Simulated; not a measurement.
# Barriers and T(E) in Si/MgBr2/Ca, part 4 of 5

Wanted: barrier heights, local density of states and T(E) for Si/MgBr2/Ca. The semiconductor is Si diamond(111), undoped, with its far face capped by hydrogen, and the metal is Ca fcc(111), with MgBr2 1T layers between them (two layers in the relaxed core). After relaxation the nearest pair at the metal is Ca–Br at 3.40 Å, along the normal. The common net has a side of 3.83 Å, which strains the semiconductor by -1.0 %, the layer between by +0.0 % and the metal by -1.9 %, against typed lattice constants near PBE's. The first steps treat the bulk crystals alone.

PBE+D3(BJ) DFT, plane waves, PAW files (the session's first sound run).

So far. Step 4 (Relaxation): The largest force component on a free atom ends at 0.028 eV/Å. At one or more of this run's solves the program warned of density in the dipole ramp over its bound, where dipole, forces and levels can be off.

## (5) The contact's transmission, atomic planes in the barrier 6, gap between the electrodes 16.22 Å

This step: PBE DFT, plane waves, PAW files; ballistic transmission by layer matching between semi-infinite leads.

System of this step: Si/MgBr2/Ca. The cell holds 28 atoms: 12 Si, 4 Br, 2 Mg, 9 Ca and 1 H. Its edges and angles: a = 3.830 Å, b = 3.830 Å, c = 73.009 Å, α = 90.0°, β = 90.0°, γ = 120.0°. Regions: left electrode, 12 atoms (12 Si); barrier, 6 atoms (4 Br and 2 Mg); right electrode, 9 atoms (9 Ca). Vacuum lies along c.

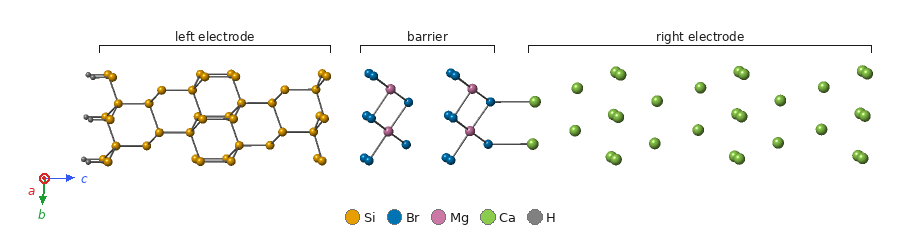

The cell of this step (silicon orange, bromine blue, magnesium pink, calcium green, hydrogen grey). Bonds to atoms that aren't drawn are left out. 1×2×1 cells are drawn. Some periodic images of atoms are drawn too.

The semiconductor is one lead and the metal the other. The lead's open channels mark its band edges against the Fermi level.

Input file input.yaml:

```yaml
crystal:
  lattice:
    - [3.83, 0.0, 0.0]
    - [-1.915, 3.3168772965, 0.0]
    - [0.0, 0.0, 73.0088142055]
  atoms:
    - { symbol: Si, position: [0.0, 0.0, 0.1164242988] }
    - { symbol: Si, position: [0.33333333, 0.66666667, 0.1271558526] }
    - { symbol: Si, position: [0.33333333, 0.66666667, 0.1593014769] }
    - { symbol: Si, position: [0.66666667, 0.33333333, 0.1700330308] }
    - { symbol: Si, position: [0.66666667, 0.33333333, 0.2021786551] }
    - { symbol: Si, position: [0.0, 0.0, 0.2129102089] }
    - { symbol: Si, position: [0.0, 0.0, 0.2450558332] }
    - { symbol: Si, position: [0.33333333, 0.66666667, 0.2557873871] }
    - { symbol: Si, position: [0.33333333, 0.66666667, 0.2879330114] }
    - { symbol: Si, position: [0.66666667, 0.33333333, 0.2986645652] }
    - { symbol: Si, position: [0.66666667, 0.33333333, 0.3310559211] }
    - { symbol: Si, position: [0.0, 0.0, 0.3399912651] }
    - { symbol: Br, position: [0.0, 0.0, 0.3888345228] }
    - { symbol: Mg, position: [0.66666667, 0.33333333, 0.4090750026] }
    - { symbol: Br, position: [0.33333333, 0.66666667, 0.430158051] }
    - { symbol: Br, position: [0.0, 0.0, 0.4742667837] }
    - { symbol: Mg, position: [0.66666667, 0.33333333, 0.4943884866] }
    - { symbol: Br, position: [0.33333333, 0.66666667, 0.5156686685] }
    - { symbol: Ca, position: [0.33333333, 0.66666667, 0.5622001856] }
    - { symbol: Ca, position: [0.66666667, 0.33333333, 0.6039829689] }
    - { symbol: Ca, position: [0.0, 0.0, 0.6467106406] }
    - { symbol: Ca, position: [0.33333333, 0.66666667, 0.6896123948] }
    - { symbol: Ca, position: [0.66666667, 0.33333333, 0.732514149] }
    - { symbol: Ca, position: [0.0, 0.0, 0.7754159032] }
    - { symbol: Ca, position: [0.33333333, 0.66666667, 0.8183176573] }
    - { symbol: Ca, position: [0.66666667, 0.33333333, 0.8612194115] }
    - { symbol: Ca, position: [0.0, 0.0, 0.9041211657] }
    - { symbol: H, position: [0.0, 0.0, 0.0958788343] }
kpoints:
  mp_grid: { grid: [8, 8, 1] }
scf:
  occupations: { method: fermi_dirac, width: 0.1 }
  max_iter: 150
hamiltonian:
  xc: pbe
efield:
  axis: 3
  dipole_correction: true
output:
  transmission:
    kmesh: [12, 12]
    e_range: [-2.5, 2.5]
    de: 0.05
    leads: [[4, 6], [23, 24]]
  dos: { projected: true, e_range: [-6, 5], de: 0.05 }
  write_potential: true
  write_density: true
  volumetric_format: npy
```

On the command line:

```bash
$ dft run input.yaml --threads 4 --pin off --max-ram 16384MiB --backend cpu --events-out ev --progress --plain --runs-dir out
```

Numbers of over 12 decimals in the logs are rounded to 6 here.

What it wrote:

```text
[...]
Crystal: 28 atoms, lattice volume = 927.478 Å³
Basis set: ecut = 420 eV, 18087 PW (Γ)
Bands: 122, of which v1, the nominal top of the filled ones, is band 94 counted from 1 (93 counted from 0)
Symmetry: 6 space group operations
[...]
k-points: 10 of 64 (time reversal used)
[...]
SCF iter   1: F=—  HF=-38985.137016 eV  |F-HF|=—  |Δ(HF+E_count)|=         —  Δρ=6.02e-3  dr2=1.11e2  ethr=1.77e-3  p=0.051 e·Å  D=9.89e-3 V/Å  ΔV_dip=-0.72 eV  dr2_dipole=7.50e1  V_vac-E_F(+/−)=2.53/3.42 eV  ⟨swp⟩=19.5  Hψ=9449  notcnv=0  defer=2
[...]
SCF iter  17: F=-38984.638978 eV  HF=-38984.638978 eV  |F-HF|=1.21e-8  |Δ(HF+E_count)|=   5.24e-9  Δρ=3.81e-7  dr2=1.05e-8  ethr=5.35e-11  p=0.101 e·Å  D=1.97e-2 V/Å  ΔV_dip=-1.44 eV  dr2_dipole=3.85e-9  V_vac-E_F(+/−)=2.79/4.37 eV  ⟨swp⟩=2.3  Hψ=1697  notcnv=0
[...]
SCF 1 converged in 17 iterations: F = -38984.638978 eV  dr2 = 1.05e-8
[...]
transmission: 140 of 1368 steps passed
transmission: 276 of 1368 steps passed
[...]
transmission: 1368 of 1368 steps passed
WARN: The output density's exchange-correlation potential varies sharply where the density is thin. Do not read a vacuum level from v_tot or v_xc, or from such a field of the output density. On a cell that repeats whose density bears no net charge and no dipole along the vacuum's axis use v_es (v_loc + v_h of the components); under efield.dipole_correction with no amplitude use v_es + v_field, which holds any externa [...]
SCF converged after 17 iterations
Free energy (F): -38984.638978 eV
[...]
Internal energy: -38984.171741 eV  (E = F + TS)
E sigma→0 (E₀):  -38984.405359 eV
Entropy (-TS):   -0.467237 eV (-16.687 meV/atom)
Fermi energy:    4.273311 eV
Dipole field:    D = 0.019781 V/Å  (p = 0.101388 e·Å, saw-weighted, corrected)
Work function:   Φ+ = 2.7918 eV (in doubt: plateau slope 7.5e-1 eV/Å)   Φ− = 4.3743 eV (in doubt: plateau slope 1.5e-2 eV/Å)
[...]
--- Band table (eV; the first three rows and the last of 10) ---
  k-point 0: bands = [... 90 lower, 3.7620, 3.9581, 3.9581, 4.1633, 4.2946, 4.5436, 4.6447, 4.8955, ... 24 higher]
  k-point 1: bands = [... 90 lower, 3.2959, 3.5217, 3.7455, 4.2378, 4.5002, 4.6151, 4.7819, 5.0056, ... 24 higher]
  k-point 2: bands = [... 90 lower, 3.2641, 3.4322, 3.8719, 4.3397, 4.3716, 4.6840, 4.9778, 5.1853, ... 24 higher]
  k-point 9: bands = [... 90 lower, 4.0601, 4.1383, 4.1731, 4.2485, 4.3296, 4.4688, 4.5959, 4.6797, ... 24 higher]
--- Transmission ---
  basis      : 109 plane waves across, 72 finite elements along
  points     : 19, standing for a mesh of 12 x 12
  energies   : 101 from -2.500000 to 2.500000 eV about the Fermi level, 0.050000 eV apart; the leads are filled to 0.000000 eV, and channels, transmission and decay are at 0.000000 eV
  crystal 0  : Si2, at the sites [4, 6], period 3.1304 Å, over 15.65 Å; its Hamiltonian steps by up to 14.6 meV
    offset         : up to 0.0000 Å between an atom of the period and one for which it stands
    channels       : 0.000000e0 a spin
    conductance    : none, the energies end too early or step too widely for 300 K: set another output.transmission.e_range or a lower de, or, where they end at an eighth of basis.ecutwfc, a higher one
    slowest decay  : 0.0807 /Å at (0.0000, 0.0000)
  crystal 1  : Ca1, at the sites [23, 24], period 3.1322 Å, over 21.93 Å; its Hamiltonian steps by up to 6.4 meV
[...]
channels       : 1.111111e0 a spin
[...]
junction   : crystal 0 to crystal 1, 16.33 to 55.05 Å
    transmission   : 0.000000e0 a spin
[...]
```

Wall time 2.8 min (4 threads of Arm Neoverse V2, shared host); peak memory 2.9 GiB; 11 min of CPU time.

Numbers from this step:

```
free energy                                         : -38984.6390 eV
Fermi energy                                        : 4.273 eV
level to which the leads are filled                 : 0 eV from the Fermi level
transmission at the Fermi level (a spin, zone mean) : 0
channels of the lower lead                          : 0
channels of the upper lead                          : 1.111
potential step in the lower lead                    : 14.6 meV
potential step in the upper lead                    : 6.4 meV
```

One spin. The transmission, zone mean by energy, zero at the Fermi level:

```
energy (eV)  transmission, zone mean
    -2.5000                   3.5e-5
    -2.2500                   3.1e-5
    -2.0000                   3.0e-5
    -1.7500                   3.0e-5
    -1.5000                   3.1e-5
    -1.2500                   3.2e-5
    -1.0000                   1.8e-5
    -0.7500                   4.7e-6
    -0.5000                        0
    -0.2500                        0
     0.0000                        0
     0.2500                        0
     0.5000                   7.7e-5
     0.7500                   2.4e-4
     1.0000                   6.0e-5
     1.2500                   0.0188
     1.5000                  0.00221
     1.7500                   0.0152
     1.8000                   0.0554
     2.0000                   0.0663
     2.0500                    0.102
     2.2500                   0.0802
     2.3500                    0.151
     2.5000                   0.0218
```

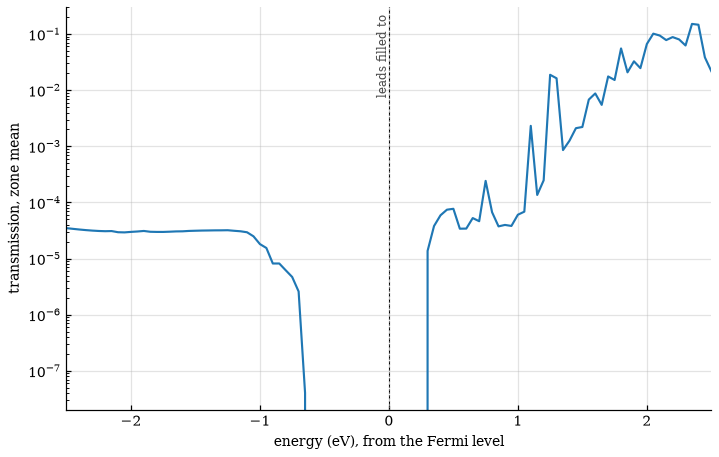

Transmission, zone mean, plotted against energy.

One spin. Table of open channels, zone mean by energy, zero at the Fermi level:

```
energy (eV)  lower lead  upper lead
    -2.5000        1.59       0.382
    -2.2500        1.63       0.424
    -2.0000        1.51       0.590
    -1.7500        1.30       0.590
    -1.5000        1.05       0.674
    -1.2500       0.729       0.757
    -1.0000       0.562       0.854
    -0.7500       0.312       0.896
    -0.5000       0.146       0.833
    -0.2500           0       0.667
     0.0000           0        1.11
     0.2500           0       0.778
     0.5000       0.208        1.07
     0.7500       0.333       0.882
     1.0000       0.667        1.34
     1.2500       0.917        1.11
     1.5000        1.32        1.15
     1.7500        1.82       0.944
     2.0000        2.11       0.778
     2.2500        2.32       0.611
     2.5000        2.03       0.757
```

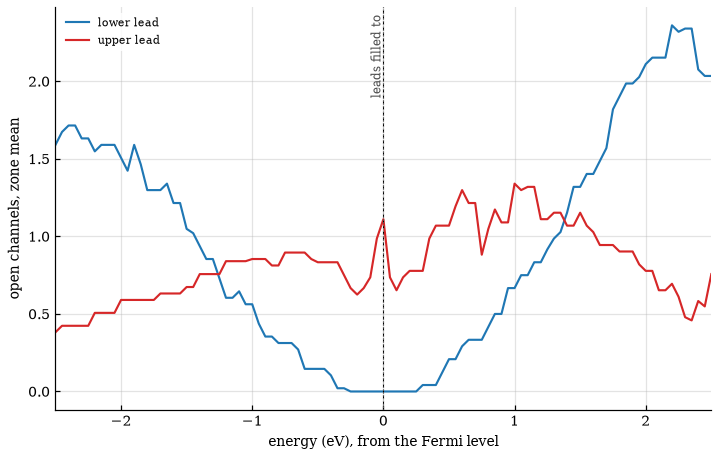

Open channels, zone mean, plotted against energy.

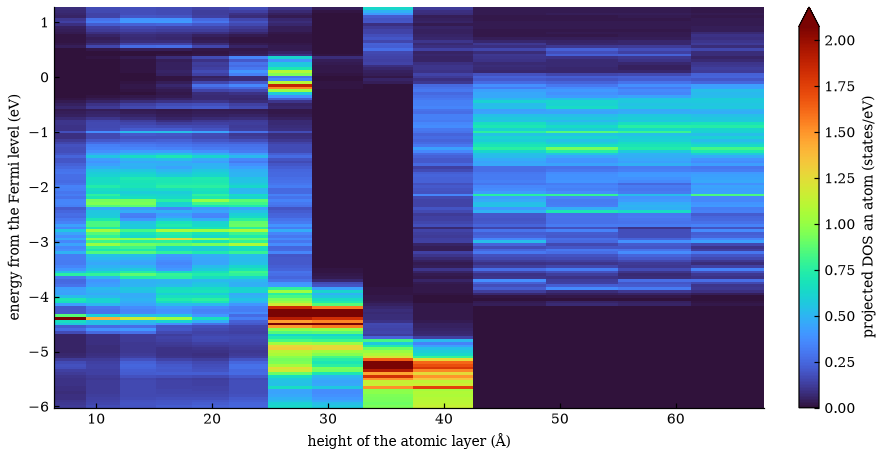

Projected DOS an atom over height of the atomic layer and energy from the Fermi level. Layers: H Si Si Si Si Si Si Si Si Si Si Si Si Br Mg Br Br Mg Br Ca Ca Ca Ca Ca Ca Ca Ca Ca; projections on atoms miss part of the total, and the computed bands can run out at the top of the range; a column is the mean of 2 neighbouring layers, the last of those left over.

The semiconductor's channels close between -0.30 and +0.30 eV. In the worse lead the potential repeats within 15 meV, which the program lets pass. At one or more of this run's solves the program warned of density in the dipole ramp over its bound, where dipole, forces and levels can be off.

[end of part 4 of 5]

[Logs are printed without paths, hosts, clocks, repeated set-up lines and the standing remarks that a program may print on its own settings, such as how far it seeks lower states.]

[Hosts, paths, dates, database ids (printed as entryN), source tags and the programs' standing remarks are cut or masked in the printed files.]
